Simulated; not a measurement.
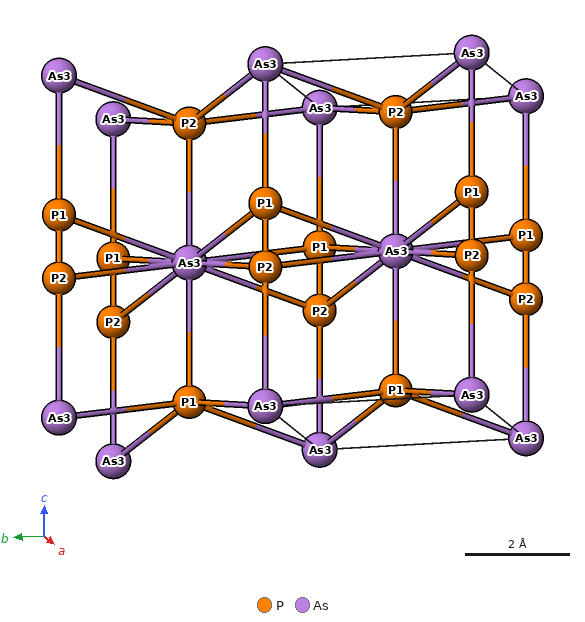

Figure 1. The structure as given in the input (ball-and-stick view of the cell 2 times as large as that of the calculation, set on its symmetry axes, repeated 1 × 2 × 1, seen at an oblique angle; atoms are numbered from 1 in the order of the input).

## Single-point calculation of AsP2

- system: AsP2 (I4/mmm, 3 atoms in the cell)
- method: DFT PBE, scalar-relativistic, plane waves, PAW, no spin polarisation

The structure was built on a prototype by a generator; it need not be a known phase. It belongs to a series of runs on one base structure; here: CaC2 type (I4/mmm, No. 139). Figures and captions count atoms from 1; the log counts them from 0 in places.

The input
```yaml
crystal:
  lattice:
    - [-2.0701513766, 2.0701513766, 3.3952611266]
    - [2.0701513766, -2.0701513766, 3.3952611266]
    - [2.0701513766, 2.0701513766, -3.3952611266]
  atoms:
    - { symbol: P, position: [0.593, 0.593, 0.0] }
    - { symbol: P, position: [0.407, 0.407, 0.0] }
    - { symbol: As, position: [0.0, 0.0, 0.0] }
basis:
  ecutwfc: 420
kpoints:
  mp_grid: { grid: [6, 6, 6] }
hamiltonian:
  xc: pbe
scf:
  occupations: { method: gaussian, width: 0.1 }
  lower_state_search: "off"
output:
  forces: true
  stress: true
  eigenvalues: true
```

Launch command:
```bash
dft run input.yaml --threads 1 --pin off --max-ram 2560MiB --backend cpu --events-out ev --progress --plain --runs-dir out
```

Log
```
Engine: dft, x86_64-unknown-linux-gnu
Pseudopotentials: kind: paw
Pseudopotential: P, paw, valence charge 5, recommended cutoff 420 eV (normal), P.paw
Pseudopotential: As, paw, valence charge 15, recommended cutoff 420 eV (normal), As.paw
Functional definition: PBE
  parameter kappa = 0.804
  parameter beta = 0.06672455060314922
  exchange = pbe_x(kappa = kappa, mu = beta*pi^2/3)
  correlation = pbe_c(beta = beta)
Crystal: 3 atoms, lattice volume = 58.202 Å³
Basis set: ecut = 420 eV, 1159 PW (Γ), exchange–correlation on 60×60×60 points (8 copies of the dense FFT grid, shifted against one another)
Bands: 17, of which v1, the nominal top of the filled ones, is band 13 counted from 1 (12 counted from 0)
Symmetry: 16 space group operations
Space group: I4/mmm (ITA 139), of the structure as read, at distance tolerance 3.9e-5 Å
k-points: 30 of 216
Non-local potential: P, projectors of the file, l = 0: 2, l = 1: 2, l = 2: 2
Non-local potential: As, projectors of the file, l = 0: 2, l = 1: 2, l = 2: 3, l = 3: 1
PAW form: soft (Blöchl's): semilocal exchange-correlation on the pseudo side does not see the compensation charge
PAW one-centre angular grid: P, 110 points (default); XC on 64 Gauss nodes
PAW one-centre angular grid: As, 590 points (default); XC on 64 Gauss nodes
Initial density: superposition of atomic densities (neutral atoms: chi_scale 0, normalization atom), corrected by the library's trained network
Initial wavefunctions: pseudopotential atomic-orbital guess
Functional: x = pbe(κ = 0.804, μ = 0.2195149727645171), c = pbe(β = 0.06672455060314922)
SCF iter   1: F=—  HF=-6341.253183 eV  |F-HF|=—  |Δ(HF+E_count)|=         —  Δρ=1.15e-2  dr2=9.92e-2  ethr=1.77e-3  ⟨swp⟩=8.1  Hψ=3617  notcnv=0
preconditioner: auto → Kerker (q_TF=auto, 2.370 Å⁻¹)  [metal: Δε(μ)=0.008 eV  Ē_g=9.525 eV  σ=0.100 eV  W_gap=0.04  n_scr=14 (ndim 8)  ℏωp=18.9 eV  f_vac=0.000  D(μ)=3.11/eV (n_scr^D=26)]
SCF iter   2: F=—  HF=-6341.247576 eV  |F-HF|=—  |Δ(HF+E_count)|=   5.61e-3  Δρ=6.34e-3  dr2=3.18e-2  ethr=3.97e-4  ⟨swp⟩=2.0  Hψ=885  notcnv=0  defer=6
SCF iter   3: F=—  HF=-6341.243711 eV  |F-HF|=—  |Δ(HF+E_count)|=   3.87e-3  Δρ=1.73e-3  dr2=3.36e-3  ethr=1.27e-4  ⟨swp⟩=3.4  Hψ=1065  notcnv=0  defer=6
SCF iter   4: F=—  HF=-6341.242760 eV  |F-HF|=—  |Δ(HF+E_count)|=   9.51e-4  Δρ=7.17e-4  dr2=4.14e-4  ethr=1.34e-5  ⟨swp⟩=2.2  Hψ=945  notcnv=0  defer=6
SCF iter   5: F=—  HF=-6341.242754 eV  |F-HF|=—  |Δ(HF+E_count)|=   6.00e-6  Δρ=3.43e-4  dr2=6.45e-5  ethr=1.66e-6  ⟨swp⟩=2.1  Hψ=927  notcnv=0  defer=6
SCF iter   6: F=—  HF=-6341.242805 eV  |F-HF|=—  |Δ(HF+E_count)|=   5.17e-5  Δρ=6.21e-5  dr2=2.23e-6  ethr=2.58e-7  ⟨swp⟩=2.4  Hψ=741  notcnv=0  defer=6
SCF iter   7: F=-6341.242807 eV  HF=-6341.242807 eV  |F-HF|=5.23e-8  |Δ(HF+E_count)|=   1.94e-6  Δρ=1.30e-5  dr2=6.95e-8  ethr=4.00e-10  ⟨swp⟩=8.9  Hψ=3367  notcnv=0
SCF 1 converged in 7 iterations: F = -6341.242807 eV  dr2 = 6.95e-8
  greatest PAW one-centre occupation: 0.999 electrons in one spin orbital (limit 2), on the As atom at site 2 (counted from 0), in its partial waves of l = 2
SCF converged after 7 iterations
Free energy (F): -6341.242807 eV
Harris-Foulkes:  -6341.242807 eV  (|F-HF|=5.23e-8)
Internal energy: -6341.226654 eV  (E = F + TS)
E sigma→0 (E₀):  -6341.234731 eV
Entropy (-TS):   -0.016154 eV (-5.385 meV/atom)
Fermi energy:    8.715417 eV
--- Per-component energies (eV) ---
  E_band       = -243.821275
  E_kinetic    = 273.415626
  E_local      = -2156.292905  (includes V_loc(G=0)·N_el)
  E_nonlocal   = -580.372187
  E_hartree    = 1106.720892
  E_xc         = -210.112955
  E_vxc        = -209.908710  (∫ρ·V_xc dr)
  E_paw        = -2976.905287  (= ΣΔE_a)
  E_vpaw       = 215.894251  (= ΣTr[D̂ρ^β])
  E_aug_tail   = 0.000015  (compensation charges beyond the density's cutoff)
  E_ewald      = -1797.679852
  E_smearing   = -0.016154  (= −TS)
  E_closure    = 0.000000  (closes the sum)
  Σ components = -6341.242807   (vs F -6341.242807, Δ=0.00e0)
--- Forces (eV/Å), atoms counted from 1 ---
  atom   1  P      0.00000000     0.00000000   104.78043035
  atom   2  P      0.00000000    -0.00000000  -104.78043035
  atom   3  As     0.00000000     0.00000000    -0.00000000
  max |Σ_I F_I| component: 2.84e-14 eV/Å
--- Stress (GPa, compression-positive) ---
        8.277151       0.000000       0.000000
        0.000000       8.277151       0.000000
        0.000000       0.000000     355.662369
  P = ⅓ Tr σ = 124.0722 GPa (1240.722 kbar)
--- Band table (eV; the first three rows and the last of 30) ---
  k-point 0: bands = ["-27.2346", "-27.2060", "-27.2060", "-27.1250", "-27.1235", "-8.0056", "-1.3326", "2.4527", "2.4527", "2.9241", "6.1847", "7.7941", "9.4013", "9.4013", "9.6358", "9.6358", "12.0365"]
  k-point 1: bands = ["-27.2345", "-27.2061", "-27.2060", "-27.1251", "-27.1232", "-7.8074", "-1.8288", "2.1816", "2.4777", "3.1217", "6.1671", "7.8482", "7.8930", "8.7422", "9.5216", "10.7781", "13.4637"]
  k-point 2: bands = ["-27.2343", "-27.2062", "-27.2058", "-27.1254", "-27.1227", "-7.4007", "-2.1373", "1.6975", "1.7592", "1.9430", "6.4890", "7.8290", "8.6337", "8.7669", "9.7801", "12.6588", "15.2963"]
  k-point 29: bands = ["-27.2348", "-27.2056", "-27.2056", "-27.1249", "-27.1236", "-7.3917", "-1.5645", "-0.3605", "1.7884", "1.7884", "7.6411", "9.8289", "9.8289", "10.1809", "11.1459", "12.9873", "12.9873"]
```

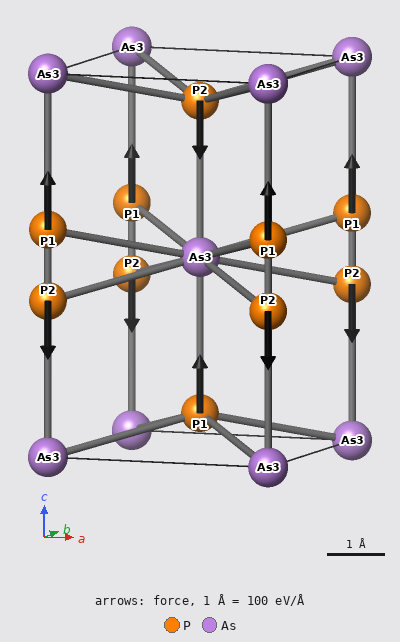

Figure 2. Forces on the atoms as black arrows (ball-and-stick view of the cell 2 times as large as that of the calculation, set on its symmetry axes, seen slightly off an axis; atoms are numbered from 1 in the order of the input). The largest act on P1, P2 (104.78 eV/Å). The geometry is not a stationary point of this energy.

Summary

| quantity | value |
| --- | --- |
| outcome | converged |
| space group (tolerance 0.01 Å) | I4/mmm (139) |
| electrons treated | 25 |
| free energy | −6341.2428 eV |
| Fermi energy | 8.715 eV |
| gap on the k-point mesh | none (metallic) |
| pressure | 124.07 GPa |
| largest force (length of the vector) | 104.780 eV/Å |
| hardware | 1 thread of Intel Xeon (Granite Rapids), 192 GiB of memory available, shared host |
| wall time | 1.1 s |
| peak memory | 0.35 GiB |
